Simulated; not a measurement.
# NaTaO2: a trial structure relaxed, part 3 of 3

The task: take a trial cell of NaTaO2 to zero force and stress.

DFT PBE, scalar-relativistic, plane waves, PAW. Earlier steps stand in the parts before.

### Step 5. Final relaxation

The end of the coarse run is made exact in the group found at a tolerance of 0.06 Å and reduced to its primitive cell.

Input file input.yaml:

```yaml
crystal:
  lattice:
    - [3.6047490273, 0.0, 0.0]
    - [-1.8023745136, 3.1218042319, 0.0]
    - [0.0, 0.0, 6.7156499295]
  atoms:
    - { symbol: Na, position: [0.0, 0.0, 0.0] }
    - { symbol: Ta, position: [0.0, 0.0, 0.5], spin: 2.19 }
    - { symbol: O, position: [0.3333333333, 0.6666666667, 0.0], spin: -0.34 }
    - { symbol: O, position: [0.6666666667, 0.3333333333, 0.0], spin: -0.34 }
basis:
  ecutwfc: 420
kpoints:
  mp_grid: { grid: [12, 12, 8] }
hamiltonian:
  xc: pbe
scf:
  occupations: { method: gaussian, width: 0.1 }
output:
  forces: true
  stress: true
  eigenvalues: true
  populations: true
  write_density: true
  write_potential: true
  elf: true
  volumetric_format: npy
magnetization:
  spin_polarized: true
relax:
  adjacent_minimum: "off"
  f_tol: 0.01
  max_steps: 80
  cell: { stress_tol: 0.05 }
```

Started as:

```sh
> dft run input.yaml --threads 1 --pin off --max-ram 2560MiB --backend cpu --events-out ev --progress --plain --runs-dir out
```

What it wrote:

```text
Warning: RAYON_NUM_THREADS=1 ignored (pool sized by the plan → 1); use --threads N
Engine: dft, x86_64-unknown-linux-gnu
Pseudopotentials: kind: paw
Pseudopotential: Na, paw, valence charge 9, recommended cutoff 420 eV (normal), Na.paw
Pseudopotential: Ta, paw, valence charge 13, recommended cutoff 420 eV (normal), Ta.paw
Pseudopotential: O, paw, valence charge 6, recommended cutoff 420 eV (normal), O.paw
Functional definition: PBE
  parameter kappa = 0.804
  parameter beta = 0.06672455060314922
  exchange = pbe_x(kappa = kappa, mu = beta*pi^2/3)
  correlation = pbe_c(beta = beta)
Crystal: 4 atoms, lattice volume = 75.573 Å³
Basis set: ecut = 420 eV, 1487 PW (Γ), exchange–correlation on 50×50×90 points (8 copies of the dense FFT grid, shifted against one another)
Bands: 23, of which v1, the nominal top of the filled ones, is band 17 counted from 1 (16 counted from 0)
Symmetry: 24 space group operations
Space group: P6/mmm (ITA 191), of the structure as read, at distance tolerance 4.2e-5 Å
Magnetic group: BNS 191.233 (UNI 1463), of the structure as read, at distance tolerance 4.2e-5 Å
k-points: 95 of 1152
Non-local potential: Na, projectors of the file, l = 0: 3, l = 1: 2, l = 2: 1
Non-local potential: Ta, projectors of the file, l = 0: 3, l = 1: 2, l = 2: 2, l = 3: 1
Non-local potential: O, projectors of the file, l = 0: 2, l = 1: 2, l = 2: 1
PAW form: soft (Blöchl's): semilocal exchange-correlation on the pseudo side does not see the compensation charge
PAW one-centre angular grid: Na, 110 points (default); XC on 64 Gauss nodes
PAW one-centre angular grid: Ta, 590 points (default); XC on 64 Gauss nodes
PAW one-centre angular grid: O, 110 points (default); XC on 64 Gauss nodes
Initial density: superposition of atomic densities (chi_scale 0.1, normalization cell, long waves 3 % of neutral atoms (reshape's long-wave potential 1.03 eV rms, cloud 2.36 Å wide))
Starting moments: Σ|m| = 2.87 μB on 3 of 4 sites
Initial wavefunctions: pseudopotential atomic-orbital guess
Functional: x = pbe(κ = 0.804, μ = 0.2195149727645171), c = pbe(β = 0.06672455060314922)
SCF iter   1: F=—  HF=-12547.250302 eV  |F-HF|=—  |Δ(HF+E_count)|=         —  Δρ=9.92e-2 (↑9.32e-2 ↓9.92e-2)  dr2=7.14e1  dr2_m=1.72e-1  M=1.592 μB ∫|m|=2.745 μB  β_m=0.30  ethr=3.10e-3  ⟨swp⟩=5.8  Hψ=18724  notcnv=0
Mixer restart at iter 1: flushing history
preconditioner: auto → Kerker (q_TF=auto, 2.388 Å⁻¹)  [metal: Δε(μ)=0.006 eV  Ē_g=5.979 eV  σ=0.100 eV  W_gap=0.03  n_scr=22 (ndim 8)  ℏωp=18.1 eV  f_vac=0.000  D(μ)=4.56/eV (n_scr^D=36)]
spin=Collinear: Kerker preconditioning applied to the charge; magnetization (m = ρ↑ − ρ↓) channel mixes plain (no charge-response kernel on spin).
SCF iter   2: F=—  HF=-12544.551105 eV  |F-HF|=—  |Δ(HF+E_count)|=    2.70e0  Δρ=5.07e-2 (↑5.07e-2 ↓4.98e-2)  dr2=3.11e1  dr2_m=7.06e-2  M=1.618 μB ∫|m|=2.954 μB  β_m=0.48  ethr=3.10e-3  ⟨swp⟩=3.0  Hψ=9792  notcnv=0  defer=92
SCF iter   3: F=—  HF=-12539.585481 eV  |F-HF|=—  |Δ(HF+E_count)|=    4.97e0  Δρ=3.08e-2 (↑2.52e-2 ↓3.08e-2)  dr2=1.87e0  dr2_m=4.29e-2  M=1.760 μB ∫|m|=3.346 μB  β_m=0.74  ethr=3.10e-3  ⟨swp⟩=3.0  Hψ=9928  notcnv=0  defer=115
SCF iter   4: F=—  HF=-12542.082543 eV  |F-HF|=—  |Δ(HF+E_count)|=    2.50e0  Δρ=9.27e-3 (↑9.27e-3 ↓5.99e-3)  dr2=2.02e-1  dr2_m=8.52e-3  M=1.849 μB ∫|m|=3.356 μB  β_m=0.87  ethr=3.10e-3  ⟨swp⟩=2.4  Hψ=8699  notcnv=0  defer=136
SCF iter   5: F=—  HF=-12542.230207 eV  |F-HF|=—  |Δ(HF+E_count)|=         —  Δρ=5.40e-3 (↑5.40e-3 ↓4.78e-3)  dr2=1.48e-1  dr2_m=2.83e-3  M=1.844 μB ∫|m|=3.343 μB  β_m=0.87  ethr=5.93e-4  ⟨swp⟩=2.0  Hψ=6561  notcnv=0  defer=128
Mixer restart at iter 5: flushing history
SCF iter   6: F=—  HF=-12542.231284 eV  |F-HF|=—  |Δ(HF+E_count)|=   1.08e-3  Δρ=3.68e-3 (↑3.68e-3 ↓2.65e-3)  dr2=2.37e-2  dr2_m=1.58e-3  M=1.832 μB ∫|m|=3.409 μB  β_m=0.86  ethr=4.34e-4  ⟨swp⟩=2.0  Hψ=7118  notcnv=0  defer=128
SCF iter   7: F=—  HF=-12542.236459 eV  |F-HF|=—  |Δ(HF+E_count)|=   5.18e-3  Δρ=1.77e-3 (↑1.77e-3 ↓1.19e-3)  dr2=1.48e-3  dr2_m=1.26e-3  M=1.820 μB ∫|m|=3.463 μB  β_m=0.93  ethr=6.96e-5  ⟨swp⟩=2.0  Hψ=7790  notcnv=0  defer=126
SCF iter   8: F=—  HF=-12542.240154 eV  |F-HF|=—  |Δ(HF+E_count)|=   3.70e-3  Δρ=1.54e-3 (↑1.54e-3 ↓5.94e-4)  dr2=3.23e-3  dr2_m=6.80e-4  M=1.803 μB ∫|m|=3.512 μB  β_m=0.93  ethr=4.34e-6  ⟨swp⟩=2.0  Hψ=6652  notcnv=0  defer=128
SCF iter   9: F=—  HF=-12542.239666 eV  |F-HF|=—  |Δ(HF+E_count)|=   4.88e-4  Δρ=9.05e-4 (↑9.05e-4 ↓4.13e-4)  dr2=2.04e-3  dr2_m=7.26e-5  M=1.796 μB ∫|m|=3.512 μB  β_m=0.97  ethr=4.34e-6  ⟨swp⟩=2.0  Hψ=6702  notcnv=0  defer=129
SCF iter  10: F=—  HF=-12542.240171 eV  |F-HF|=—  |Δ(HF+E_count)|=   5.05e-4  Δρ=3.17e-4 (↑3.17e-4 ↓1.68e-4)  dr2=2.13e-4  dr2_m=8.61e-6  M=1.795 μB ∫|m|=3.517 μB  β_m=0.90  ethr=4.34e-6  ⟨swp⟩=2.1  Hψ=5403  notcnv=0  defer=129
SCF iter  11: F=—  HF=-12542.240271 eV  |F-HF|=—  |Δ(HF+E_count)|=   9.98e-5  Δρ=4.49e-5 (↑4.12e-5 ↓4.49e-5)  dr2=8.67e-6  dr2_m=6.11e-7  M=1.795 μB ∫|m|=3.520 μB  β_m=0.92  ethr=6.25e-7  ⟨swp⟩=2.3  Hψ=6130  notcnv=0  defer=129
SCF iter  12: F=—  HF=-12542.240280 eV  |F-HF|=—  |Δ(HF+E_count)|=   8.25e-6  Δρ=3.27e-5 (↑3.27e-5 ↓2.42e-5)  dr2=2.70e-6  dr2_m=4.29e-7  M=1.794 μB ∫|m|=3.521 μB  β_m=0.92  ethr=2.55e-8  ⟨swp⟩=2.0  Hψ=7480  notcnv=0  defer=129
SCF iter  13: F=—  HF=-12542.240280 eV  |F-HF|=—  |Δ(HF+E_count)|=   9.69e-8  Δρ=4.44e-6 (↑4.44e-6 ↓2.21e-6)  dr2=1.14e-7  dr2_m=2.13e-9  M=1.794 μB ∫|m|=3.521 μB  β_m=0.96  ethr=7.95e-9  ⟨swp⟩=1.8  Hψ=5147  notcnv=0  defer=129
SCF iter  14: F=-12542.240279 eV  HF=-12542.240280 eV  |F-HF|=3.07e-8  |Δ(HF+E_count)|=   1.80e-9  Δρ=1.98e-6 (↑1.98e-6 ↓1.96e-6)  dr2=3.60e-8  dr2_m=2.55e-10  M=1.794 μB ∫|m|=3.521 μB  ethr=2.94e-10  ⟨swp⟩=8.7  Hψ=24885  notcnv=0
SCF 1 converged in 14 iterations: F = -12542.240279 eV  dr2 = 3.60e-8
relax step   1: F+E_penalty+E_count = -12542.24027947 eV  Δ(F+E_penalty+E_count) = +0.000e0 eV  max|allowed force component| = 6.939e-18 eV/Å  Δτ_max = 0.0000 Å  P = +0.122 GPa  Ω = 75.573 Å³  (14 SCF iters, dr2 threshold 1.00e-7 eV, accepted)
[... 13 lines left out ...]
relax step   2: F+E_penalty+E_count = -12542.24013600 eV  Δ(F+E_penalty+E_count) = +1.435e-4 eV  max|allowed force component| = 8.674e-17 eV/Å  Δτ_max = 0.0000 Å  P = +0.073 GPa  Ω = 75.665 Å³  energy of the carried Pulay correction = -1.909e-4 eV  (5 SCF iters, dr2 threshold 5.87e-8 eV, accepted)
[... 11 lines left out ...]
relax step   3: F+E_penalty+E_count = -12542.23984342 eV  Δ(F+E_penalty+E_count) = +2.926e-4 eV  max|allowed force component| = 2.313e-17 eV/Å  Δτ_max = 0.0000 Å  P = -0.001 GPa  Ω = 75.818 Å³  energy of the carried Pulay correction = -5.123e-4 eV  (7 SCF iters, dr2 threshold 2.01e-8 eV, accepted)
[... 14 lines left out ...]
relax step   4: F+E_penalty+E_count = -12542.24035348 eV  Δ(F+E_penalty+E_count) = -5.101e-4 eV  max|allowed force component| = 2.313e-17 eV/Å  Δτ_max = 0.0000 Å  P = +0.011 GPa  Ω = 75.818 Å³  stress off target by 2.20e-2 GPa  SCF on the basis re-selected at this cell (its energy is not comparable with the rows above)  (10 SCF iters)
basis re-selected at this cell: Δ(F+E_penalty+E_count) = -5.101e-4 eV, ΔP = +0.012 GPa vs the last step (what re-selecting the basis moved, of the pressure what is left beyond the Pulay correction that the steps carried, after the strain that the cell walked since its last selection, with what the two solves' SCF thresholds leave and, on support functions, any second-order correction that the steps lacked; it is no measure of the basis error at this ecutwfc). This SCF's stress stands 2.20e-2 GPa from its target on what of the cell is left free (relax.cell.stress_tol is 5.00e-2 GPa) and its largest allowed force component is 2.31e-17 eV/Å (relax.f_tol is 1.00e-2 eV/Å): within both
SCF converged after 10 iterations
Magnetization: 1.7907 μB (17.8953 up, 16.1047 down)
Absolute magnetization: 3.5329 μB (∫|ρ↑−ρ↓|, with the PAW one-centre terms)
Spin contamination: 0.8758 ħ² per cell (⟨S²⟩ above its minimum at these occupations)
Per-site moments (μB) at R_I (Å): [(-0.006518106237005219, 0.8590791275019466), (1.950680084822934, 1.387694919779944), (-0.3991750042598614, 0.8590791275019466), (-0.3991750042598614, 0.8590791275019466)]
Free energy (F): -12542.240353 eV
Harris-Foulkes:  -12542.240353 eV  (|F-HF|=0.00e0)
Internal energy: -12542.223458 eV  (E = F + TS)
E sigma→0 (E₀):  -12542.231906 eV
Entropy (-TS):   -0.016895 eV (-4.224 meV/atom)
Fermi energy:    5.253849 eV
--- Per-component energies (eV) ---
  E_band       = -492.446771
  E_kinetic    = 820.989343
  E_local      = -3402.027117  (includes V_loc(G=0)·N_el)
  E_nonlocal   = 227.283749
  E_hartree    = 1255.513314
  E_xc         = -397.554146
  E_vxc        = -432.425571  (∫ρ·V_xc dr)
  E_paw        = -8971.251094  (= ΣΔE_a)
  E_vpaw       = -217.298617  (= ΣTr[D̂ρ^β])
  E_aug_tail   = 0.004771  (compensation charges beyond the density's cutoff)
  E_ewald      = -2075.182277
  E_smearing   = -0.016895  (= −TS)
  E_closure    = 0.000000  (closes the sum)
  Σ components = -12542.240353   (vs F -12542.240353, Δ=0.00e0)
--- Forces (eV/Å), atoms counted from 1 ---
  atom   1  Na     0.00000000     0.00000000     0.00000000
  atom   2  Ta    -0.00000000     0.00000000     0.00000000
  atom   3  O     -0.00000000     0.00000000    -0.00000000
  atom   4  O      0.00000000    -0.00000000     0.00000000
  max |Σ_I F_I| component: 2.28e-30 eV/Å
--- Stress (GPa, compression-positive) ---
        0.006090       0.000000      -0.000000
        0.000000       0.006090      -0.000000
       -0.000000      -0.000000       0.021995
  P = ⅓ Tr σ = 0.0114 GPa (0.114 kbar)
--- Band table (eV; the first three rows and the last of 190) ---
  k-point 0 ↑: bands = ["-64.0382", "-43.9888", "-30.6830", "-30.4563", "-30.4563", "-15.9957", "-15.9357", "-15.9357", "-13.0598", "-9.0317", "0.5486", "1.6321", "1.6321", "1.8572", "4.3038", "5.0741", "5.0741", "5.4524", "5.9309", "5.9309", "6.1738", "6.1738", "7.7466"]
  k-point 1 ↑: bands = ["-64.0382", "-43.9888", "-30.6830", "-30.4563", "-30.4563", "-15.9958", "-15.9357", "-15.9357", "-13.0597", "-9.0317", "0.4858", "1.6323", "1.6323", "1.9501", "4.3572", "5.0734", "5.0734", "5.4525", "5.9164", "5.9164", "6.1903", "6.1903", "7.5636"]
  k-point 2 ↑: bands = ["-64.0382", "-43.9888", "-30.6829", "-30.4563", "-30.4563", "-15.9961", "-15.9357", "-15.9357", "-13.0593", "-9.0317", "0.3597", "1.6333", "1.6333", "2.1472", "4.5199", "5.0719", "5.0719", "5.4526", "5.8869", "5.8869", "6.2243", "6.2243", "7.1119"]
  k-point 94 ↓: bands = ["-63.2594", "-43.9897", "-29.5536", "-29.5536", "-29.3830", "-16.2632", "-16.2632", "-15.9775", "-11.6626", "-11.6626", "-0.1870", "3.2223", "3.2223", "3.4133", "3.4133", "5.6258", "5.6258", "6.3338", "6.3424", "6.3424", "7.0912", "8.5560", "11.3186"]
--- Relaxed structure (3 steps of the walk, 3 accepted, 1 SCFs on fresh bases) ---
  F+E_penalty+E_count = -12542.24035348 eV   max|allowed force component| = 2.313e-17 eV/Å   (the final SCF, on the basis selected at the relaxed cell)
  cell:  # Å, volume = 75.8177 Å³
    - [3.6071968401340935, -2.888706866225807e-11, 1.701203146183296e-19]
    - [-1.8035984200420299, 3.123924100021523, -8.506015730798539e-20]
    - [3.1693426372334176e-19, -8.667688397417922e-34, 6.728217792872457]
  atoms:
    - { symbol: Na, position: [-2.667918259075267e-35, 6.747655266331925e-36, 0.0] }
    - { symbol: Ta, position: [-1.8055593228630336e-35, 6.747655266386254e-36, 0.5000000000000001] }
    - { symbol: O, position: [0.3333333333333333, 0.6666666666666669, -1.1256270274540423e-36] }
    - { symbol: O, position: [0.6666666666666669, 0.33333333333333337, 0.0] }
--- Löwdin populations: 4 sites ---
  site symbol       q [e]    m [muB]
     0     Na      8.2790     0.0268
     1     Ta     12.6088     2.5737
     2      O      6.4744    -0.4362
     3      O      6.4744    -0.4362
  spilling = 0.004805 (of n_electrons = 34.000000)
```

Wall time 76 s (1 thread of AMD EPYC 7R43 (Zen 3), shared host); peak memory 0.6 GiB.

Step by step:

```
step  E - E(step 1) (eV/cell)  largest force component (eV/Å)  pressure (GPa)  volume (Å³)
   1                   0.0000                          0.0000            0.12        75.57
   2                   0.0001                          0.0000            0.07        75.67
   3                   0.0004                          0.0000            0.00        75.82
   4                  -0.0001                          0.0000            0.01        75.82
```

Step 1 is the start. Step 4 repeats the geometry before it on a plane-wave basis chosen anew for that cell, so its energy need not be comparable with the rows above.

|  | before | after | change |
| --- | --- | --- | --- |
| a (Å) | 3.605 | 3.607 | +0.1 % |
| b (Å) | 3.605 | 3.607 | +0.1 % |
| c (Å) | 6.716 | 6.728 | +0.2 % |
| volume (Å³/atom) | 18.89 | 18.95 | +0.3 % |
| shortest distance (Å) | 2.081 | 2.083 | +0.1 % |
| space group (0.01 Å) | P6/mmm | P6/mmm | same |

The run keeps the 24 symmetry operations of the start, so it could not have lowered the symmetry.

Site by site:

```csv
atom,moment in the atom's sphere (μB),Löwdin electrons
Na1,-0.01,8.28
Ta2,1.95,12.61
O3,-0.40,6.47
O4,-0.40,6.47
```

The Löwdin counts miss 0.16 of the 34 electrons, which the atomic orbitals do not span, so they are no charges.

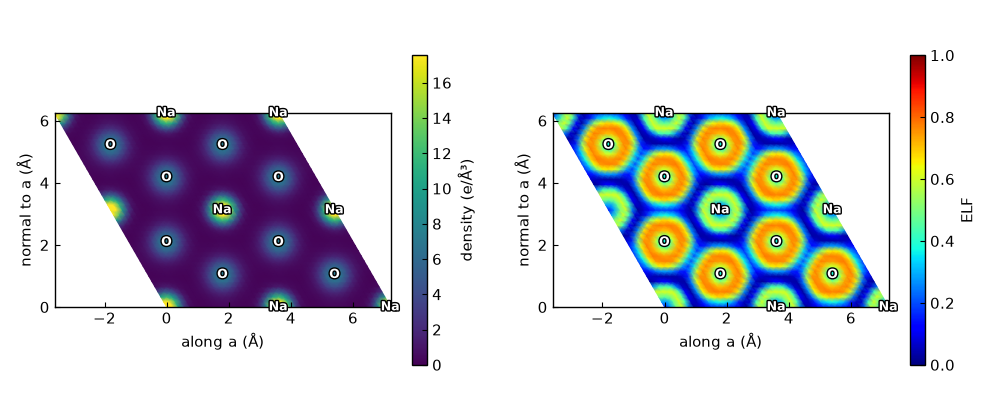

Density (left) and ELF (right) in a lattice plane of the grid's cell (edges 3.61 and 3.61 Å, at 0.000 of the third edge), which holds Na and O. Only atoms in the plane are labelled; the density scale stops at 17.56 e/Å³. Both are smooth fields of the valence electrons: close to the nuclei they are not physical.

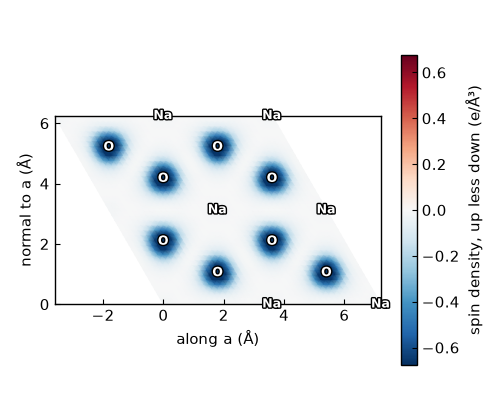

Spin density in a lattice plane of the grid's cell (edges 3.61 and 3.61 Å, at 0.000 of the third edge), which holds Na and O.

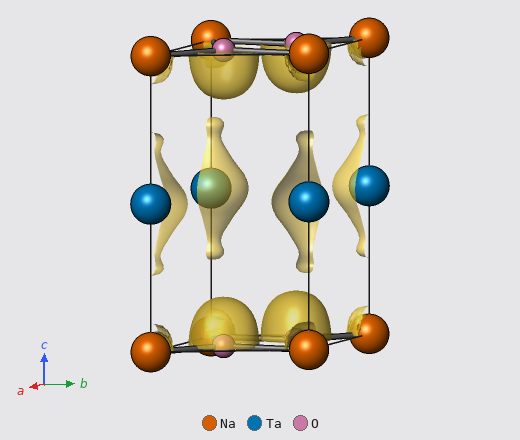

Surface of ELF = 0.60, drawn in one cell.

Outside the cores ELF peaks at 0.90 beside O, off the lines to its neighbours, 0.6 Å from O; 0.66 beside Ta, off the lines to its neighbours, 1.4 Å from Ta; 0.58 between the atoms, 2.0 Å from Ta.

### Step 6. What came out

What follows sums up all 3 parts. Changes of volume or cell count from the first structure of part 1.

| quantity | value |
| --- | --- |
| symmetry at the end (tolerance 0.05 Å) | space group P6/mmm (No. 191) |
| conventional cell | a = 3.607 Å, b = 3.607 Å, c = 6.728 Å, α = 90.00°, β = 90.00°, γ = 120.00° |
| volume | 18.95 Å³/atom |
| energy over the elements (uncorrected; H, N, O, F and Cl as molecules) | +1.59 eV/atom |
| gap on the mesh | none (metal) |
| total moment | 1.79 μB/cell |

**Reading.** The space group P6/mmm (No. 191) is kept, and the volume per atom grows by 36.9 % from the first guess. With a positive formation energy it can't be a ground state. No finished test with a distortion of lower symmetry is shown, so the end may be a saddle point. The runs treat Ta without spin-orbit coupling. Other magnetic orders were not searched.
